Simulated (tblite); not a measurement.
# Geometry relaxation, with input and output: C₂H₃F₃GeP (charge −1)

C₂H₃F₃GeP, charge −1, computed with GFN2-xTB geometry optimisation, gas phase (tblite 0.8.0).

It belongs to a series of runs on one base structure; here: GeMe3 replaced by CF=CF2.

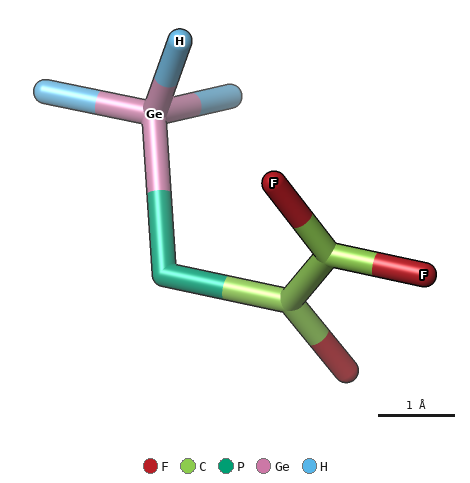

**Figure 1.** The structure as given in the input (stick view, seen at a tilt). Sticks mark near contacts. Bond lengths as drawn: C–C 1.33 Å, C–F 1.35 to 1.37 Å, C–P 1.79 Å, Ge–H 1.54 to 1.55 Å and Ge–P 2.24 Å.

Key numbers:

| quantity | value |
| --- | --- |
| outcome | converged |
| total energy | −670.9982 eV |
| hardware | 1 CPU thread, shared host |
| peak memory | 0.18 GiB |

The input:
```
{"job": {"kind": "relax", "xc": "GFN2-xTB", "basis": "xTB"}, "charge": -1, "multiplicity": 1}
F     -0.694100     1.817200     0.898000
C     -1.619000     0.933000     0.416400
F     -2.874600     0.960600     0.911600
C     -1.280100     0.036300    -0.512500
F     -2.215100    -0.841800    -0.962700
P      0.379500    -0.046800    -1.172600
Ge     1.828400    -0.612500     0.443600
H      1.437200    -1.993000     1.030400
H      1.790900     0.443100     1.576700
H      3.255700    -0.691500    -0.136200
```

The first line tells a small driver script what to run in tblite; the rest is the geometry in Å.

Command:
```bash
OMP_NUM_THREADS=1 python <driver script> task.json out
```

The program's output:
```
step      E/eV     max force
  0    -670.20396    1.398
  1    -670.32770    1.255
  2    -670.60097    1.344
  3    -670.64715    0.899
  4    -670.67220    0.583
  5    -670.70008    0.564
  6    -670.71249    0.415
  7    -670.72289    0.280
  8    -670.72797    0.208
  9    -670.73209    0.200
 10    -670.73571    0.200
 11    -670.74002    0.207
 12    -670.74514    0.250
 13    -670.75110    0.288
 14    -670.75687    0.258
 15    -670.76274    0.249
 16    -670.76965    0.285
 17    -670.77712    0.282
 18    -670.78423    0.312
 19    -670.79139    0.267
 20    -670.79961    0.327
 21    -670.81042    0.398
 22    -670.82164    0.396
 23    -670.82949    0.234
 24    -670.83347    0.177
 25    -670.83572    0.166
 26    -670.83914    0.190
 27    -670.84303    0.192
 28    -670.84650    0.147
 29    -670.84846    0.148
 30    -670.84999    0.149
 31    -670.85213    0.143
 32    -670.85515    0.188
 33    -670.85882    0.198
 34    -670.86266    0.198
 35    -670.86707    0.205
 36    -670.87320    0.281
 37    -670.88628    0.399
 38    -670.90407    0.644
 39    -670.92684    0.734
 40    -670.93589    0.612
 41    -670.95335    0.731
 42    -670.96689    0.276
 43    -670.97256    0.142
 44    -670.97697    0.166
 45    -670.97924    0.142
 46    -670.98106    0.167
 47    -670.98279    0.167
 48    -670.98619    0.140
 49    -670.99068    0.133
 50    -670.99219    0.069
 51    -670.99265    0.047
 52    -670.99288    0.047
 53    -670.99310    0.044
 54    -670.99339    0.047
 55    -670.99358    0.042
 56    -670.99379    0.050
 57    -670.99396    0.039
 58    -670.99414    0.045
 59    -670.99430    0.044
 60    -670.99444    0.037
 61    -670.99459    0.050
 62    -670.99480    0.055
 63    -670.99512    0.054
 64    -670.99550    0.060
 65    -670.99580    0.043
 66    -670.99595    0.033
 67    -670.99602    0.028
 68    -670.99609    0.025
 69    -670.99621    0.040
 70    -670.99640    0.056
 71    -670.99672    0.064
 72    -670.99719    0.052
 73    -670.99767    0.035
 74    -670.99789    0.023
 75    -670.99793    0.017
 76    -670.99796    0.019
 77    -670.99799    0.017
 78    -670.99803    0.018
 79    -670.99806    0.018
 80    -670.99809    0.015
 81    -670.99813    0.013
 82    -670.99817    0.015
 83    -670.99820    0.012
 84    -670.99822    0.009
```

Trajectory as extended XYZ (Å, eV, eV/Å), 21 of the 85 frames kept, from step=0 to step=84:
```
10
Properties=species:S:1:pos:R:3:forces:R:3 step=0 energy=-670.20396
F    -0.6941    1.8172    0.8980   -1.2810  -0.3480   0.1370
C    -1.6190    0.9330    0.4164    0.5310  -0.5550  -0.6240
F    -2.8746    0.9606    0.9116   -0.0010   0.8020   0.7120
C    -1.2801    0.0363   -0.5125    1.1780  -0.2190   0.6050
F    -2.2151   -0.8418   -0.9627   -0.1230   0.3530  -0.0320
P     0.3795   -0.0468   -1.1726    0.2450  -0.2330  -1.3560
Ge    1.8284   -0.6125    0.4436   -1.0320   0.4850  -0.1060
H     1.4372   -1.9930    1.0304    0.4550   0.2480   0.2250
H     1.7909    0.4431    1.5767    0.4150  -0.4950   0.1350
H     3.2557   -0.6915   -0.1362   -0.3870  -0.0380   0.3040
10
Properties=species:S:1:pos:R:3:forces:R:3 step=4 energy=-670.67220
F    -0.8017    1.8112    0.9350    0.1090   0.0360   0.1140
C    -1.6132    0.8902    0.3862    0.2820   0.3880   0.3320
F    -2.8358    1.0324    0.9645    0.0720  -0.2380  -0.1450
C    -1.1858   -0.0235   -0.4795   -0.1440   0.0190  -0.1750
F    -2.2077   -0.7994   -0.9674    0.0870  -0.1680  -0.1800
P     0.4045   -0.0787   -1.3269   -0.2680  -0.1820  -0.1100
Ge    1.7264   -0.5664    0.4134    0.0170   0.0180  -0.2090
H     1.4907   -1.9562    1.0585    0.1090   0.2240   0.0780
H     1.8387    0.3886    1.6009    0.0800  -0.1300   0.1050
H     3.1927   -0.6935   -0.0921   -0.3460   0.0330   0.1910
10
Properties=species:S:1:pos:R:3:forces:R:3 step=8 energy=-670.72797
F    -0.7869    1.8256    0.9666    0.1000  -0.0830  -0.0010
C    -1.5793    0.9019    0.4006   -0.1190  -0.0930  -0.0200
F    -2.8192    1.0067    0.9550    0.0900  -0.0890   0.0020
C    -1.1896   -0.0105   -0.4921   -0.0050   0.0490  -0.0990
F    -2.1945   -0.8074   -0.9887   -0.0240   0.1870   0.0870
P     0.3673   -0.1172   -1.3675    0.0670  -0.1280  -0.0190
Ge    1.6979   -0.5490    0.3885   -0.0950   0.0850   0.1140
H     1.5150   -1.9132    1.0756   -0.0410   0.0490   0.0270
H     1.8570    0.3563    1.6159   -0.0390  -0.0050  -0.0230
H     3.1411   -0.6886   -0.0614    0.0650   0.0290  -0.0680
10
Properties=species:S:1:pos:R:3:forces:R:3 step=13 energy=-670.75110
F    -0.7450    1.7878    0.9820   -0.0240  -0.0280   0.0770
C    -1.5617    0.8893    0.4012    0.2720  -0.0230  -0.0930
F    -2.7938    0.9577    0.9643    0.0280   0.0460   0.0840
C    -1.1856    0.0149   -0.5349    0.0500  -0.0720   0.0850
F    -2.2244   -0.7513   -0.9876   -0.1510  -0.0510  -0.2350
P     0.3714   -0.1896   -1.3933   -0.1500   0.0160   0.0450
Ge    1.6746   -0.5199    0.4020    0.1050  -0.0470  -0.0370
H     1.5042   -1.8752    1.0988   -0.0460  -0.0340   0.0310
H     1.8470    0.3593    1.6300   -0.0420   0.1570   0.0320
H     3.1221   -0.6684   -0.0699   -0.0420   0.0380   0.0100
10
Properties=species:S:1:pos:R:3:forces:R:3 step=17 energy=-670.77712
F    -0.6945    1.7353    1.0191    0.1480  -0.0980  -0.0140
C    -1.5095    0.8693    0.3932   -0.2420  -0.0570   0.1330
F    -2.7359    0.9182    0.9914    0.0990   0.0720  -0.0160
C    -1.1864   -0.0011   -0.5673   -0.1290  -0.1030   0.0260
F    -2.2873   -0.6840   -1.0462    0.2080   0.1130  -0.0870
P     0.3544   -0.2654   -1.4075    0.0110  -0.0160   0.0550
Ge    1.6723   -0.5002    0.4114   -0.2330   0.0840   0.0740
H     1.4757   -1.8463    1.1322    0.0520   0.0360   0.0020
H     1.8194    0.4138    1.6474   -0.0220  -0.0180  -0.2230
H     3.1007   -0.6350   -0.0812    0.1090  -0.0130   0.0490
10
Properties=species:S:1:pos:R:3:forces:R:3 step=21 energy=-670.81042
F    -0.6006    1.6307    1.0537    0.0140  -0.2520  -0.0590
C    -1.4788    0.8272    0.4069    0.1260  -0.0150  -0.0140
F    -2.6738    0.9040    1.0370   -0.2960   0.1210   0.1360
C    -1.2018   -0.0308   -0.5844    0.1250   0.1800   0.0070
F    -2.3181   -0.5881   -1.1522   -0.0510  -0.0580  -0.0220
P     0.3285   -0.3541   -1.4069   -0.0110   0.0190  -0.0440
Ge    1.6248   -0.4643    0.4289    0.2990  -0.1700  -0.2000
H     1.4590   -1.8024    1.1733    0.0550   0.0600   0.0360
H     1.7800    0.4813    1.6059   -0.0130   0.1120  -0.0090
H     3.0896   -0.5987   -0.0698   -0.2480   0.0030   0.1680
10
Properties=species:S:1:pos:R:3:forces:R:3 step=25 energy=-670.83572
F    -0.5496    1.5414    1.0654   -0.0250  -0.0350   0.1600
C    -1.4772    0.8002    0.4231   -0.0380  -0.0370  -0.0160
F    -2.6714    0.9263    1.0697    0.0630   0.0420  -0.0860
C    -1.2079   -0.0314   -0.5918   -0.0740   0.0440  -0.0810
F    -2.3217   -0.5463   -1.2068   -0.0560  -0.0350   0.0350
P     0.3178   -0.3853   -1.4079    0.0060   0.0360  -0.0260
Ge    1.6294   -0.4666    0.4188   -0.0750   0.0280   0.0300
H     1.4644   -1.7755    1.1976    0.0470   0.0060   0.0640
H     1.7580    0.5282    1.5633    0.0050   0.0120  -0.0610
H     3.0671   -0.5865   -0.0389    0.1460  -0.0610  -0.0190
10
Properties=species:S:1:pos:R:3:forces:R:3 step=29 energy=-670.84846
F    -0.5386    1.4682    1.1142    0.0120   0.0050   0.0430
C    -1.4756    0.7788    0.4289   -0.0120   0.0530   0.0660
F    -2.6660    0.9549    1.0638   -0.1020  -0.0460  -0.0970
C    -1.2254   -0.0138   -0.6193    0.0370  -0.0970   0.0660
F    -2.3406   -0.5327   -1.2239   -0.0320   0.0790  -0.0160
P     0.3088   -0.3892   -1.4182    0.0310  -0.0040  -0.0110
Ge    1.6279   -0.4673    0.4135    0.0350   0.0100  -0.0440
H     1.4837   -1.7565    1.2327   -0.0030   0.0150   0.0360
H     1.7493    0.5617    1.5224    0.0480   0.0190  -0.0120
H     3.0855   -0.5994   -0.0216   -0.0140  -0.0340  -0.0310
10
Properties=species:S:1:pos:R:3:forces:R:3 step=34 energy=-670.86266
F    -0.5494    1.4031    1.1917   -0.1900  -0.0530   0.0120
C    -1.4809    0.7682    0.4452   -0.0360  -0.0500  -0.0400
F    -2.7113    0.9669    0.9987    0.1170   0.0020   0.0120
C    -1.2239   -0.0300   -0.6013   -0.0040   0.0970  -0.0300
F    -2.3595   -0.4816   -1.2334    0.1600   0.0460   0.0080
P     0.3045   -0.3870   -1.4290   -0.0480  -0.0900   0.1480
Ge    1.6445   -0.4680    0.3953   -0.0100  -0.0390   0.0520
H     1.5045   -1.7259    1.2806   -0.0440   0.0750  -0.0600
H     1.7767    0.5973    1.4710    0.0810   0.0180  -0.0370
H     3.1037   -0.6383   -0.0260   -0.0270  -0.0060  -0.0660
10
Properties=species:S:1:pos:R:3:forces:R:3 step=38 energy=-670.90407
F    -0.5729    1.0383    1.4569   -0.4920  -0.1460  -0.2850
C    -1.4683    0.6693    0.4944   -0.1130   0.2850   0.5660
F    -2.7399    0.9804    0.8906    0.2540   0.0640   0.1950
C    -1.2209   -0.0085   -0.6275   -0.1990  -0.1120  -0.2660
F    -2.3778   -0.2076   -1.3557    0.3180  -0.0250  -0.0350
P     0.2500   -0.5534   -1.4079    0.3300  -0.1100   0.0540
Ge    1.6577   -0.4494    0.3836   -0.1050   0.1950  -0.0690
H     1.5272   -1.5323    1.4445   -0.0820  -0.0890   0.0700
H     1.8563    0.7772    1.2640    0.1010  -0.0210  -0.1170
H     3.0975   -0.7096   -0.0503   -0.0110  -0.0420  -0.1120
10
Properties=species:S:1:pos:R:3:forces:R:3 step=42 energy=-670.96689
F    -0.6570    0.7509    1.5954   -0.1500  -0.0410  -0.1640
C    -1.5035    0.5815    0.5446   -0.1270   0.1160   0.2160
F    -2.7437    1.0566    0.8828    0.2650  -0.0690   0.0360
C    -1.2172    0.0208   -0.6377    0.0610  -0.0740   0.1200
F    -2.3023   -0.0328   -1.4653   -0.0980   0.0140  -0.1780
P     0.2338   -0.6689   -1.3535    0.0540   0.0080  -0.1170
Ge    1.6526   -0.4329    0.3765    0.1460   0.1590   0.1390
H     1.5401   -1.4067    1.5392   -0.0680   0.0190   0.1210
H     1.9262    0.8994    1.0711   -0.0560  -0.0700  -0.0360
H     3.0797   -0.7633   -0.0607   -0.0270  -0.0620  -0.1360
10
Properties=species:S:1:pos:R:3:forces:R:3 step=46 energy=-670.98106
F    -0.6926    0.6336    1.6327    0.0200  -0.0350  -0.0710
C    -1.5208    0.5441    0.5609    0.0770  -0.0630  -0.1040
F    -2.7260    1.0824    0.8958   -0.0080  -0.0020   0.0110
C    -1.2181    0.0211   -0.6388    0.0940  -0.0190   0.1230
F    -2.2697    0.0431   -1.5144   -0.0620   0.0160  -0.0360
P     0.2311   -0.7111   -1.3333   -0.0200   0.1160   0.0580
Ge    1.6638   -0.4135    0.3868   -0.0810  -0.1450  -0.0170
H     1.5307   -1.3562    1.5878    0.0240   0.1590   0.0140
H     1.9405    0.9461    0.9997   -0.0270   0.0100   0.0620
H     3.0699   -0.7851   -0.0847   -0.0170  -0.0370  -0.0410
10
Properties=species:S:1:pos:R:3:forces:R:3 step=50 energy=-670.99219
F    -0.6925    0.5314    1.6417   -0.0300  -0.0080  -0.0450
C    -1.5184    0.5106    0.5638    0.0100   0.0140   0.0380
F    -2.7033    1.0898    0.9103    0.0450  -0.0470  -0.0130
C    -1.2174    0.0174   -0.6458   -0.0150   0.0500  -0.0230
F    -2.2519    0.1012   -1.5417   -0.0300  -0.0040   0.0310
P     0.2273   -0.7145   -1.3355    0.0600   0.0110   0.0320
Ge    1.6526   -0.4178    0.3895   -0.0300   0.0310  -0.0350
H     1.5369   -1.2638    1.6496    0.0040  -0.0200   0.0240
H     1.9309    0.9636    0.9690    0.0030  -0.0110  -0.0400
H     3.0446   -0.8133   -0.1084   -0.0190  -0.0150   0.0320
10
Properties=species:S:1:pos:R:3:forces:R:3 step=55 energy=-670.99358
F    -0.6931    0.5141    1.6413    0.0090   0.0140   0.0080
C    -1.5160    0.5055    0.5636   -0.0120   0.0110   0.0110
F    -2.6990    1.0845    0.9111   -0.0020  -0.0200   0.0140
C    -1.2153    0.0274   -0.6512   -0.0220  -0.0210  -0.0290
F    -2.2576    0.1076   -1.5394    0.0290   0.0110   0.0180
P     0.2303   -0.7103   -1.3345    0.0060   0.0050  -0.0340
Ge    1.6499   -0.4159    0.3902   -0.0140  -0.0230   0.0270
H     1.5397   -1.2558    1.6596   -0.0080   0.0130  -0.0140
H     1.9309    0.9679    0.9536    0.0100   0.0240  -0.0110
H     3.0390   -0.8204   -0.1017    0.0050  -0.0140   0.0100
10
Properties=species:S:1:pos:R:3:forces:R:3 step=59 energy=-670.99430
F    -0.6920    0.5001    1.6432    0.0020   0.0120   0.0140
C    -1.5140    0.5005    0.5644    0.0120  -0.0070  -0.0060
F    -2.6979    1.0738    0.9155   -0.0170  -0.0080   0.0200
C    -1.2145    0.0268   -0.6529    0.0080   0.0090   0.0090
F    -2.2541    0.1225   -1.5402   -0.0120  -0.0050  -0.0220
P     0.2315   -0.7066   -1.3402    0.0110   0.0040   0.0110
Ge    1.6443   -0.4162    0.3939    0.0110   0.0110  -0.0410
H     1.5386   -1.2422    1.6688   -0.0270   0.0020   0.0160
H     1.9352    0.9774    0.9341   -0.0020  -0.0080  -0.0030
H     3.0318   -0.8314   -0.0941    0.0140  -0.0120   0.0030
10
Properties=species:S:1:pos:R:3:forces:R:3 step=63 energy=-670.99512
F    -0.6837    0.5265    1.6394    0.0060  -0.0080   0.0020
C    -1.5083    0.5080    0.5633   -0.0180  -0.0040  -0.0030
F    -2.7062    1.0480    0.9221   -0.0030   0.0000   0.0130
C    -1.2141    0.0256   -0.6520    0.0290   0.0370   0.0160
F    -2.2584    0.1169   -1.5344    0.0000  -0.0310  -0.0130
P     0.2370   -0.6922   -1.3472   -0.0210  -0.0020  -0.0280
Ge    1.6465   -0.4169    0.3881    0.0060  -0.0140   0.0520
H     1.5232   -1.2448    1.6665   -0.0190   0.0350  -0.0320
H     1.9368    0.9751    0.9312    0.0110  -0.0050   0.0020
H     3.0362   -0.8416   -0.0846    0.0080  -0.0080  -0.0080
10
Properties=species:S:1:pos:R:3:forces:R:3 step=67 energy=-670.99602
F    -0.6805    0.5320    1.6395    0.0080  -0.0030  -0.0040
C    -1.5083    0.5089    0.5652   -0.0010  -0.0140   0.0100
F    -2.7139    1.0242    0.9345    0.0050   0.0070  -0.0080
C    -1.2083    0.0360   -0.6524   -0.0070  -0.0060  -0.0010
F    -2.2541    0.1152   -1.5349   -0.0110  -0.0070  -0.0020
P     0.2404   -0.6788   -1.3547    0.0070   0.0080   0.0000
Ge    1.6479   -0.4193    0.3862   -0.0040   0.0110  -0.0080
H     1.5044   -1.2266    1.6698   -0.0140  -0.0040   0.0030
H     1.9449    0.9751    0.9152    0.0240   0.0100   0.0100
H     3.0364   -0.8619   -0.0758   -0.0060  -0.0030   0.0000
10
Properties=species:S:1:pos:R:3:forces:R:3 step=71 energy=-670.99672
F    -0.6709    0.5607    1.6312    0.0170  -0.0010   0.0100
C    -1.5083    0.5088    0.5663    0.0220  -0.0280  -0.0530
F    -2.7171    1.0124    0.9377   -0.0260   0.0080   0.0100
C    -1.2093    0.0356   -0.6520   -0.0090  -0.0150  -0.0210
F    -2.2659    0.0885   -1.5256    0.0190   0.0050   0.0220
P     0.2475   -0.6507   -1.3693   -0.0090   0.0130   0.0470
Ge    1.6489   -0.4170    0.3831    0.0140   0.0340  -0.0010
H     1.4825   -1.2324    1.6609   -0.0110   0.0080  -0.0130
H     1.9615    0.9728    0.9267    0.0160  -0.0290  -0.0030
H     3.0400   -0.8742   -0.0665   -0.0340   0.0050   0.0010
10
Properties=species:S:1:pos:R:3:forces:R:3 step=76 energy=-670.99796
F    -0.6538    0.5973    1.6172   -0.0020   0.0010   0.0030
C    -1.5062    0.5012    0.5667   -0.0010   0.0100   0.0040
F    -2.7235    0.9782    0.9487   -0.0040  -0.0020   0.0050
C    -1.2076    0.0358   -0.6541   -0.0030  -0.0020  -0.0020
F    -2.2736    0.0610   -1.5150   -0.0120  -0.0020  -0.0150
P     0.2597   -0.6118   -1.3810    0.0090   0.0010   0.0010
Ge    1.6495   -0.4036    0.3811    0.0020   0.0010   0.0020
H     1.4323   -1.2199    1.6480    0.0120  -0.0020   0.0020
H     2.0051    0.9682    0.9372    0.0030   0.0040   0.0040
H     3.0270   -0.9018   -0.0563   -0.0050  -0.0090  -0.0030
10
Properties=species:S:1:pos:R:3:forces:R:3 step=80 energy=-670.99809
F    -0.6566    0.6029    1.6173    0.0000  -0.0020  -0.0110
C    -1.5080    0.5042    0.5659    0.0000   0.0030  -0.0090
F    -2.7274    0.9755    0.9480   -0.0050  -0.0050   0.0050
C    -1.2090    0.0350   -0.6537    0.0010   0.0070   0.0010
F    -2.2754    0.0552   -1.5151    0.0080  -0.0020   0.0030
P     0.2629   -0.6032   -1.3812   -0.0140  -0.0020   0.0000
Ge    1.6514   -0.4026    0.3819   -0.0040   0.0000  -0.0020
H     1.4340   -1.2190    1.6473    0.0020  -0.0080   0.0130
H     2.0125    0.9666    0.9394    0.0090   0.0080   0.0050
H     3.0245   -0.9100   -0.0573    0.0020   0.0010  -0.0050
10
Properties=species:S:1:pos:R:3:forces:R:3 step=84 energy=-670.99822
F    -0.6532    0.6183    1.6100    0.0070   0.0010   0.0050
C    -1.5082    0.5108    0.5629   -0.0020  -0.0020  -0.0030
F    -2.7321    0.9637    0.9523   -0.0070   0.0020   0.0010
C    -1.2101    0.0362   -0.6546   -0.0030   0.0010   0.0000
F    -2.2778    0.0451   -1.5139   -0.0040   0.0010  -0.0030
P     0.2645   -0.5939   -1.3826    0.0050  -0.0010  -0.0020
Ge    1.6518   -0.4009    0.3829   -0.0020  -0.0030   0.0060
H     1.4305   -1.2221    1.6461    0.0000   0.0000   0.0040
H     2.0220    0.9643    0.9478    0.0050  -0.0050  -0.0040
H     3.0215   -0.9168   -0.0583    0.0020   0.0060  -0.0020
```

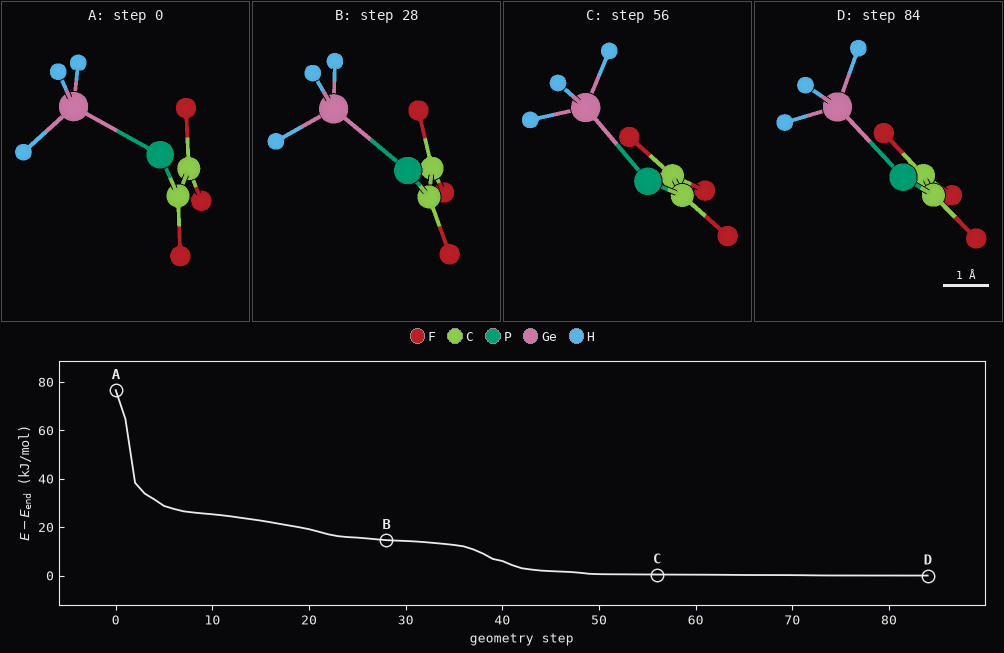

**Figure 2.** Frames of the relaxation (ball-and-stick view, seen at a tilt) above the curves, on which the letters mark them (steps are counted from 0).

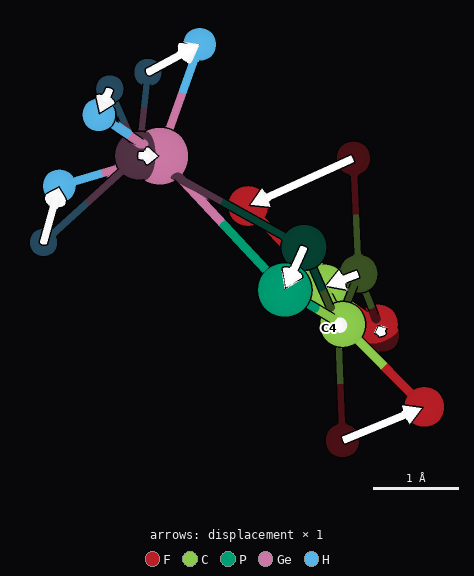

**Figure 3.** Start (faint) and end (solid) with the displacements as white arrows, at true length (ball-and-stick view, seen at a tilt). The two geometries are laid on each other by the best rigid fit. The largest move after the best rigid fit is that of F1, 1.38 Å. By element the largest moves are F 1.38 Å, H 1.00 Å, P 0.61 Å, C 0.44 Å, Ge 0.27 Å. Among the contacts that change: Ge7–H8 1.550 → 1.523 Å, C4–P6 1.788 → 1.761 Å, Ge7–H10 1.543 → 1.529 Å, C2–F3 1.350 → 1.362 Å. Among the angles that change: C2–C4–P6 121.6° → 133.5°, P6–Ge7–H8 109.5° → 120.9°, C4–P6–Ge7 110.2° → 99.3°. Over 84 geometry steps the energy falls by 76.6 kJ/mol. The largest force component goes from 1.4 to 0.007 eV/Å. (Atoms are counted from 1 in the order of the input.)

Timing: the GFN2-xTB geometry optimisation behind this (10 atoms in its input) took 0.4 s on one thread of Arm Neoverse V2. The machine was shared with other jobs.
